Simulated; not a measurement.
**Run report: CH7BFN, geometry relaxation**

The run: geometry relaxation of CH7BFN. Method and program: RKS r2SCAN-D4/cc-pVDZ.

The input holds or restrains some coordinates. It belongs to a series of runs on one base structure; here: pulled along the bonds that form and break, towards end B. Figures and captions count atoms from 1; the log counts them from 0 in places.

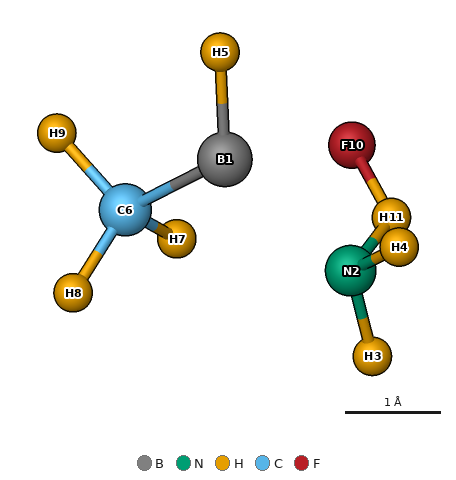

*The input geometry (ball-and-stick view, seen at a tilt; atoms are numbered from 1 in the order of the input).*

Bond lengths as drawn: B–C 1.60 Å, B–H 1.19 Å, C–H 1.11 Å, F–H 1.11 Å and H–N 1.06 to 1.15 Å.

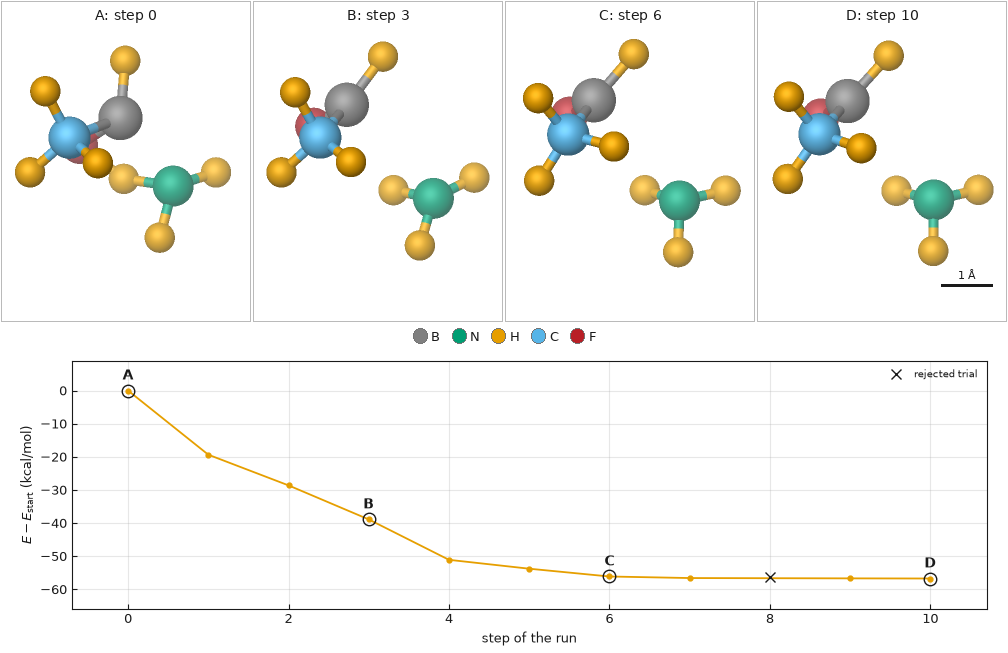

*Frames of the restrained relaxation (ball-and-stick view, seen at a tilt) above the curves, on which the letters mark them (the first geometry is step 0 here and step 1 in the log).*

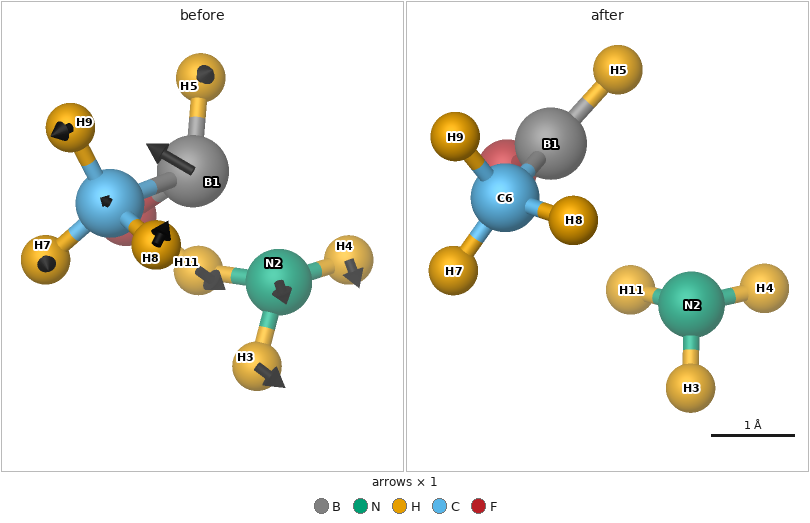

*Before (left) and after (right) the restrained relaxation, at one scale (ball-and-stick view, seen at a tilt). The black arrows give the displacements, at true length.*

B1 moves most after the best rigid fit: 0.67 Å. Largest moves by element: B 0.67 Å, F 0.63 Å, H 0.47 Å, N 0.32 Å, C 0.14 Å. Among the contacts that change: F10–H11 1.109 → 2.127 Å, B1–F10 1.620 → 1.342 Å, N2–H11 1.148 → 1.039 Å, B1–C6 1.600 → 1.560 Å. Among the angles that change: H5–B1–F10 97.0° → 115.9°, C6–B1–F10 101.2° → 120.0°, H3–N2–H11 87.5° → 105.7°. Over 10 geometry steps the energy falls by 56.7 kcal/mol. Largest force component: 4.2 eV/Å at the start, 0.72 eV/Å at the end. The line search rejected the trial step at point 8 (counted from 0) and went back. (Atoms are counted from 1 in the order of the input.)

These pictures come from the run below.

Input file:
```yaml
crystal:
  periodic: [false, false, false]
  atoms:
    - { symbol: B, position_ang: [0.0, 0.0, 0.0] }
    - { symbol: "N", position_ang: [0.0, 0.0, 1.9] }
    - { symbol: H, position_ang: [-0.877, -0.2713, 2.43] }
    - { symbol: H, position_ang: [0.877, 0.2713, 2.43] }
    - { symbol: H, position_ang: [1.0305, 0.0, -0.595] }
    - { symbol: C, position_ang: [-1.3856, 0.0, -0.8] }
    - { symbol: H, position_ang: [-1.9458, -0.9305, -0.5708] }
    - { symbol: H, position_ang: [-1.9898, 0.8797, -0.4946] }
    - { symbol: H, position_ang: [-1.1839, 0.0508, -1.8903] }
    - { symbol: F, position_ang: [0.0677, -1.5359, 0.5108] }
    - { symbol: H, position_ang: [0.0477, -1.0829, 1.5229] }
basis:
  gaussian: { orbitals: cc-pVDZ }
hamiltonian:
  xc: r2scan
  dispersion: d4
relax:
  f_tol: 0.15
  max_steps: 25
  restrain:
    - { distance: [0, 9], at: 1.32, k: 30.0 }
    - { distance: [10, 1], at: 1.06, k: 30.0 }
    - { distance: [0, 1], at: 2.75, k: 30.0 }
    - { distance: [10, 9], at: 2.12, k: 30.0 }
```

Command:
```bash
dft run input.yaml --threads 2 --pin off --max-ram 3072MiB --backend cpu --events-out ev --progress --plain --runs-dir out
```

Output:
```
The last accepted step is kept in [file] (removed where the run ends without a failure and the disk answers)
Engine: dft, aarch64-unknown-linux-gnu
Functional definition: r2SCAN
  parameter k0 = 0.174
  parameter k1 = 0.065
  parameter a1 = 4.9479
  exchange = r2scan_x(k0 = k0, k1 = k1, a1 = a1)
  correlation = r2scan_c
1074 factors; their error is unknown
mean field evaluation 1: about -6021.4279 eV, gradient 6.5e1 eV
mean field evaluation 2: about -6012.4169 eV, gradient 8.7e1 eV
mean field evaluation 4: about -6030.4262 eV, gradient 4.6e0 eV
mean field evaluation 8: about -6030.4299 eV, gradient 2.6e-1 eV
mean field evaluation 16: about -6030.4301 eV, gradient 2.2e-5 eV
mean field -6030.43006411 eV, -221.6142172838 hartree, gradient 2.2e-5 eV, S^2 0.000000; 0 other end points of the search recorded, 0 dependent functions left out
the calculation of the forces begins
reference -6030.43007359 eV, -221.6142176323 hartree; 17, 17 occupied and 74, 74 virtual orbitals, 1074 factors
relax step   1: F+E_penalty+E_count = -6030.46699457 eV  Δ(F+E_penalty+E_count) = +0.000e0 eV  max|allowed force component| = 4.180e0 eV/Å  E_restraint = 27.63384097 eV  max|allowed force component, restraints' pulls added| = 3.470e1 eV/Å  Δτ_max = 0.0000 Å  (27 SCF iters, accepted)
  distance B 0 - F 9 = 1.6200 Å
  distance H 10 - N 1 = 1.1477 Å
  distance B 0 - N 1 = 1.9000 Å
  distance H 10 - F 9 = 1.1090 Å
these checks for a lower state are left out or cut short: starts, cluster_reference, orbital_swaps, neighbouring_geometries, increment
1074 factors; their error is unknown
mean field -6031.26993129 eV, -221.6450818332 hartree, gradient 1.1e-5 eV, S^2 0.000000; 0 other end points of the search recorded, 0 dependent functions left out
[... from here on the field's lines of each further geometry are left out, up to the last ...]
relax step   2: F+E_penalty+E_count = -6031.30641834 eV  Δ(F+E_penalty+E_count) = -8.394e-1 eV  max|allowed force component| = 3.518e0 eV/Å  E_restraint = 11.94540382 eV  max|allowed force component, restraints' pulls added| = 2.208e1 eV/Å  Δτ_max = 0.1948 Å  (35 SCF iters, accepted)
relax step   3: F+E_penalty+E_count = -6031.70819387 eV  Δ(F+E_penalty+E_count) = -4.018e-1 eV  max|allowed force component| = 3.507e0 eV/Å  E_restraint = 2.75281819 eV  max|allowed force component, restraints' pulls added| = 9.793e0 eV/Å  Δτ_max = 0.1941 Å  (36 SCF iters, accepted)
relax step   4: F+E_penalty+E_count = -6032.15384581 eV  Δ(F+E_penalty+E_count) = -4.457e-1 eV  max|allowed force component| = 2.460e0 eV/Å  E_restraint = 0.07889425 eV  max|allowed force component, restraints' pulls added| = 2.018e0 eV/Å  Δτ_max = 0.1947 Å  (36 SCF iters, accepted)
relax step   5: F+E_penalty+E_count = -6032.68244997 eV  Δ(F+E_penalty+E_count) = -5.286e-1 eV  max|allowed force component| = 2.740e0 eV/Å  E_restraint = 0.03388428 eV  max|allowed force component, restraints' pulls added| = 2.322e0 eV/Å  Δτ_max = 0.1925 Å  (28 SCF iters, accepted)
relax step   6: F+E_penalty+E_count = -6032.79868793 eV  Δ(F+E_penalty+E_count) = -1.162e-1 eV  max|allowed force component| = 1.712e0 eV/Å  E_restraint = 0.06689395 eV  max|allowed force component, restraints' pulls added| = 2.242e0 eV/Å  Δτ_max = 0.1934 Å  (36 SCF iters, accepted)
relax step   7: F+E_penalty+E_count = -6032.90072552 eV  Δ(F+E_penalty+E_count) = -1.020e-1 eV  max|allowed force component| = 8.747e-1 eV/Å  E_restraint = 0.01760401 eV  max|allowed force component, restraints' pulls added| = 3.447e-1 eV/Å  Δτ_max = 0.1998 Å  (28 SCF iters, accepted)
relax step   8: F+E_penalty+E_count = -6032.92102860 eV  Δ(F+E_penalty+E_count) = -2.030e-2 eV  max|allowed force component| = 7.020e-1 eV/Å  E_restraint = 0.01671578 eV  max|allowed force component, restraints' pulls added| = 1.248e-1 eV/Å  Δτ_max = 0.2000 Å  (28 SCF iters, accepted)
relax step   9: F+E_penalty+E_count = -6032.90865485 eV  Δ(F+E_penalty+E_count) = +1.237e-2 eV  max|allowed force component| = 7.951e-1 eV/Å  E_restraint = 0.01315376 eV  max|allowed force component, restraints' pulls added| = 5.002e-1 eV/Å  Δτ_max = 0.1876 Å  (28 SCF iters, rejected (line search))
relax step  10: F+E_penalty+E_count = -6032.92524241 eV  Δ(F+E_penalty+E_count) = -4.214e-3 eV  max|allowed force component| = 6.910e-1 eV/Å  E_restraint = 0.01595433 eV  max|allowed force component, restraints' pulls added| = 2.113e-1 eV/Å  Δτ_max = 0.0930 Å  (29 SCF iters, accepted)
the calculation of the forces begins
reference -6032.89169022 eV, -221.7046803747 hartree; 17, 17 occupied and 74, 74 virtual orbitals, 1074 factors
relax step  11: F+E_penalty+E_count = -6032.92706637 eV  Δ(F+E_penalty+E_count) = -1.824e-3 eV  max|allowed force component| = 7.169e-1 eV/Å  E_restraint = 0.01647661 eV  max|allowed force component, restraints' pulls added| = 7.183e-2 eV/Å  Δτ_max = 0.0180 Å  (31 SCF iters, accepted)
  distance B 0 - F 9 = 1.3419 Å
  distance H 10 - N 1 = 1.0390 Å
  distance B 0 - N 1 = 2.7388 Å
  distance H 10 - F 9 = 2.1275 Å
1074 factors; their error is unknown
mean field evaluation 96: about -6032.8840 eV, gradient 4.5e0 eV
mean field -6032.89168035 eV, -221.7046800118 hartree, gradient 9.4e-6 eV, S^2 0.000000; 1 other end points of the search recorded, 0 dependent functions left out
the calculation of the forces begins
reference -6032.89169022 eV, -221.7046803747 hartree; 17, 17 occupied and 74, 74 virtual orbitals, 1074 factors
Total energy: -6032.92707625 eV, -221.7059807873 hartree
Atom 0 at     0.050470    -0.438929    -0.509761 Å, force    -0.191422     0.689758     0.068674 eV/Å
Atom 1 at    -0.068199    -0.051331     2.198925 Å, force     0.169886    -0.602193    -0.449033 eV/Å
Atom 2 at    -0.862150    -0.093987     2.841339 Å, force     0.014350     0.007584     0.007989 eV/Å
Atom 3 at     0.718300     0.304303     2.747504 Å, force    -0.033927    -0.012611     0.006557 eV/Å
Atom 4 at     1.009029     0.276810    -0.703880 Å, force     0.008639     0.003984    -0.003575 eV/Å
Atom 5 at    -1.406696    -0.062492    -0.920849 Å, force     0.071832    -0.006302     0.043957 eV/Å
Atom 6 at    -2.164396    -0.768779    -0.549804 Å, force    -0.020077    -0.015701    -0.004264 eV/Å
Atom 7 at    -1.651218     0.952560    -0.570623 Å, force    -0.017663     0.022487    -0.004595 eV/Å
Atom 8 at    -1.475980    -0.029546    -2.023741 Å, force    -0.006016    -0.006922    -0.021140 eV/Å
Atom 9 at     0.321213    -1.668765    -0.046271 Å, force     0.154336    -0.716858     0.004392 eV/Å
Atom 10 at     0.170428    -1.038645     1.980161 Å, force    -0.149938     0.636774     0.351039 eV/Å
Dipole moment:    -0.096296     0.038266     0.361564 e Å
```

Trajectory as extended XYZ (Å, eV, eV/Å), 11 frames, from step=1 to step=11:
```
11
Properties=species:S:1:pos:R:3:forces:R:3 step=1 energy=-6030.46699
B     0.0000    0.0000    0.0000   -1.1505  -2.9231   1.5397
N     0.0000    0.0000    1.9000   -0.0237   1.3145   0.5368
H    -0.8770   -0.2713    2.4300    1.0957   1.8196  -0.1224
H     0.8770    0.2713    2.4300   -1.8459  -0.2005  -0.2986
H     1.0305    0.0000   -0.5950    0.7314   1.3308   0.3910
C    -1.3856    0.0000   -0.8000    0.2305   1.0379   0.6824
H    -1.9458   -0.9305   -0.5708    0.1216   0.3591  -0.0393
H    -1.9898    0.8797   -0.4946   -0.1892  -0.1877  -0.3765
H    -1.1839    0.0508   -1.8903   -0.1622   0.0474   0.2971
F     0.0677   -1.5359    0.5108    0.0891  -3.6961  -4.1799
H     0.0477   -1.0829    1.5229    1.1033   1.0982   1.5697
11
Properties=species:S:1:pos:R:3:forces:R:3 step=2 energy=-6031.30642
B    -0.0057   -0.1127   -0.1485   -0.5902  -3.5179   1.3575
N    -0.0014    0.0081    2.0563   -0.4415  -2.3573  -3.4341
H    -0.8884   -0.2456    2.4753   -0.1028   1.5060   1.4937
H     0.8762    0.2804    2.4735   -0.3950   0.0725   1.1573
H     1.0616    0.0222   -0.6097    0.9128   1.3999   0.0856
C    -1.4018    0.0071   -0.8130   -0.2109   0.7665   0.4017
H    -1.9480   -0.9249   -0.5734   -0.0338   0.2988  -0.1333
H    -1.9940    0.8825   -0.4979   -0.0685  -0.0040  -0.2979
H    -1.1921    0.0531   -1.8933   -0.3305   0.0815  -0.1275
F     0.0686   -1.5703    0.3190    0.1105  -0.1835  -1.4176
H     0.0657   -1.0188    1.6547    1.1500   1.9376   0.9147
11
Properties=species:S:1:pos:R:3:forces:R:3 step=3 energy=-6031.70819
B    -0.0081   -0.2380   -0.2968    0.1844  -2.1331   1.1173
N    -0.0071    0.0000    2.1626   -0.2903  -1.5035  -3.5070
H    -0.9030   -0.2225    2.5172   -1.0365   1.4780   2.2269
H     0.8774    0.2845    2.5054    0.2096   0.5807   1.7267
H     1.0832    0.0490   -0.6126    0.6831   1.3011  -0.0879
C    -1.4133    0.0143   -0.8186   -0.5400   0.4258  -0.0613
H    -1.9509   -0.9196   -0.5774   -0.2608   0.2812  -0.2265
H    -1.9931    0.8863   -0.4999    0.0649   0.2016  -0.1596
H    -1.2017    0.0559   -1.8975   -0.5402   0.0971  -0.3752
F     0.0642   -1.5738    0.1304    0.3083  -0.5456  -0.2638
H     0.0933   -0.9549    1.8302    1.2174  -0.1831  -0.3897
11
Properties=species:S:1:pos:R:3:forces:R:3 step=4 energy=-6032.15385
B     0.0057   -0.3694   -0.4398    0.5771   1.1358   0.9328
N    -0.0064   -0.0201    2.2321   -0.3399  -2.0949  -2.4605
H    -0.9439   -0.1422    2.6074    0.5211   1.3029   1.2352
H     0.8713    0.3354    2.5799   -0.6277   0.4656   1.2439
H     1.1085    0.1206   -0.6103   -0.3656   0.3665  -0.1633
C    -1.4266    0.0179   -0.8395    0.0650  -0.2406  -0.3692
H    -1.9875   -0.9003   -0.6011   -0.4250   0.2218  -0.2170
H    -1.9689    0.9049   -0.5036    0.2752   0.2334  -0.0051
H    -1.2574    0.0621   -1.9302   -0.6392   0.1214  -0.3577
F     0.0836   -1.6270   -0.0197    0.4773  -1.9381   0.2144
H     0.1626   -1.0005    1.9679    0.4818   0.4263  -0.0535
11
Properties=species:S:1:pos:R:3:forces:R:3 step=5 energy=-6032.68245
B     0.0153   -0.4155   -0.4302    0.0516   0.3060  -0.1141
N     0.0006   -0.0391    2.2830    1.4505  -1.5983  -2.7396
H    -0.8939   -0.0961    2.6987   -0.8250   0.3501   1.2581
H     0.8060    0.3504    2.7604   -0.5123   0.0252   0.5728
H     1.0474    0.1858   -0.6415   -0.1072   0.1421   0.1787
C    -1.4205   -0.0058   -0.8909   -0.1813  -0.5417  -0.1835
H    -2.1056   -0.8446   -0.6405   -0.0270   0.3478  -0.0282
H    -1.8557    0.9489   -0.5558    0.2484  -0.0412  -0.0040
H    -1.3708    0.0184   -2.0068   -0.0660   0.1184   0.2676
F     0.1834   -1.7161   -0.0780    0.0823  -0.2470   0.1074
H     0.2347   -1.0049    1.9446   -0.1142   1.1388   0.6847
11
Properties=species:S:1:pos:R:3:forces:R:3 step=6 energy=-6032.79869
B     0.0537   -0.4308   -0.5306   -0.1896   0.0830   1.3184
N    -0.0219   -0.1135    2.2104    0.2125  -1.4607  -0.9729
H    -0.8987   -0.0935    2.7363    0.3506   0.0472   0.1897
H     0.7234    0.3799    2.6993   -0.1749  -0.1183   0.2892
H     1.0379    0.2828   -0.6467   -0.1865  -0.2221  -0.2413
C    -1.4146   -0.0279   -0.9183   -0.4037  -0.4109  -0.4640
H    -2.1845   -0.7698   -0.5713    0.5251   0.4693  -0.0822
H    -1.7102    0.9936   -0.5829    0.2611  -0.4144  -0.1384
H    -1.4889   -0.0305   -2.0400    0.0257   0.1345   0.4639
F     0.2816   -1.6772   -0.0008    0.0069   0.1801  -0.7895
H     0.2631   -1.1318    2.0877   -0.4272   1.7122   0.4271
11
Properties=species:S:1:pos:R:3:forces:R:3 step=7 energy=-6032.90073
B     0.0584   -0.4752   -0.5313   -0.0830   0.8747  -0.0246
N    -0.1195   -0.0631    2.1692    0.0702  -0.5629  -0.4995
H    -0.9080   -0.1326    2.8169    0.0435  -0.0303  -0.0316
H     0.6404    0.3598    2.6979    0.1296   0.0690   0.1233
H     0.9841    0.2639   -0.7757    0.1792  -0.0075   0.0124
C    -1.3979   -0.0638   -0.8974    0.3403  -0.0175   0.3447
H    -2.1475   -0.7414   -0.4740   -0.2415  -0.0353  -0.0609
H    -1.5344    0.9577   -0.4949   -0.1626  -0.1166  -0.1334
H    -1.4993   -0.0070   -1.9923   -0.1151   0.0155  -0.0849
F     0.3795   -1.6824   -0.0478    0.0525  -0.7495   0.0047
H     0.1850   -1.0346    1.9724   -0.2132   0.5603   0.3498
11
Properties=species:S:1:pos:R:3:forces:R:3 step=8 energy=-6032.92103
B     0.0455   -0.4292   -0.5067   -0.1352   0.6327   0.0411
N    -0.0190   -0.0435    2.2054    0.0266  -0.6213  -0.5270
H    -0.8637   -0.0208    2.7797    0.0161  -0.0215   0.0417
H     0.7482    0.2406    2.8170    0.0045  -0.0116   0.0082
H     1.0019    0.2973   -0.6788   -0.0663   0.0071  -0.0487
C    -1.4179   -0.0754   -0.9327    0.1248  -0.0328   0.1164
H    -2.1758   -0.7871   -0.5671    0.0481  -0.0145  -0.0370
H    -1.6705    0.9314   -0.5694   -0.0534   0.1048  -0.0080
H    -1.4866   -0.0286   -2.0357    0.0168  -0.0158   0.0235
F     0.3310   -1.6590   -0.0491    0.1143  -0.7020   0.0046
H     0.1478   -1.0445    1.9804   -0.0965   0.6749   0.3852
11
Properties=species:S:1:pos:R:3:forces:R:3 step=9 energy=-6032.90866 accepted=F
B     0.0596   -0.4516   -0.5144   -0.2931   0.6825   0.0035
N    -0.1136   -0.0562    2.1917    0.2643  -0.6392   0.0093
H    -0.8748   -0.1460    2.8892    0.5002   0.1107  -0.3384
H     0.6964    0.3614    2.6831   -0.4973  -0.2389  -0.1395
H     1.0166    0.2619   -0.7240    0.0388   0.0056   0.0325
C    -1.3985   -0.0597   -0.9124    0.1569  -0.0095   0.0910
H    -2.1616   -0.7526   -0.5289   -0.0306  -0.0171  -0.0127
H    -1.6124    0.9586   -0.5505   -0.0496   0.0101  -0.0183
H    -1.4799   -0.0194   -2.0133   -0.0197  -0.0078  -0.0409
F     0.3320   -1.6804   -0.0498    0.1570  -0.6916   0.0175
H     0.1771   -1.0349    1.9722   -0.2270   0.7951   0.3960
11
Properties=species:S:1:pos:R:3:forces:R:3 step=10 energy=-6032.92524
B     0.0512   -0.4375   -0.5087   -0.2118   0.6764   0.0506
N    -0.0650   -0.0467    2.2001    0.0882  -0.6152  -0.2492
H    -0.8611   -0.0821    2.8496    0.2113   0.0222  -0.1366
H     0.7323    0.2933    2.7499   -0.1592  -0.0626  -0.0666
H     1.0089    0.2819   -0.6973   -0.0088  -0.0054  -0.0028
C    -1.4076   -0.0657   -0.9240    0.0730   0.0034   0.0603
H    -2.1663   -0.7748   -0.5583    0.0064  -0.0072  -0.0064
H    -1.6567    0.9476   -0.5703   -0.0141   0.0109  -0.0084
H    -1.4759   -0.0277   -2.0270    0.0054  -0.0088  -0.0137
F     0.3238   -1.6687   -0.0483    0.1528  -0.6910   0.0070
H     0.1572   -1.0384    1.9773   -0.1433   0.6774   0.3658
11
Properties=species:S:1:pos:R:3:forces:R:3 step=11 energy=-6032.92707
B     0.0505   -0.4389   -0.5098   -0.1914   0.6898   0.0687
N    -0.0682   -0.0513    2.1989    0.1699  -0.6022  -0.4490
H    -0.8621   -0.0940    2.8413    0.0143   0.0076   0.0080
H     0.7183    0.3043    2.7475   -0.0339  -0.0126   0.0066
H     1.0090    0.2768   -0.7039    0.0086   0.0040  -0.0036
C    -1.4067   -0.0625   -0.9208    0.0718  -0.0063   0.0440
H    -2.1644   -0.7688   -0.5498   -0.0201  -0.0157  -0.0043
H    -1.6512    0.9526   -0.5706   -0.0177   0.0225  -0.0046
H    -1.4760   -0.0295   -2.0237   -0.0060  -0.0069  -0.0211
F     0.3212   -1.6688   -0.0463    0.1543  -0.7169   0.0044
H     0.1704   -1.0386    1.9802   -0.1499   0.6368   0.3510
```

Key numbers:

- outcome: converged under the restraints of the input
- total energy: −6032.9271 eV
- mean-field energy: −6032.8917 eV
- largest force (length of the vector) at the end, held atoms and coordinates included: 0.770 eV/Å
- hardware: 2 threads of Arm Neoverse V1, 24 GiB of memory available, shared host
- wall time: 29 s (CPU time 56 s)
- peak memory: 0.16 GiB
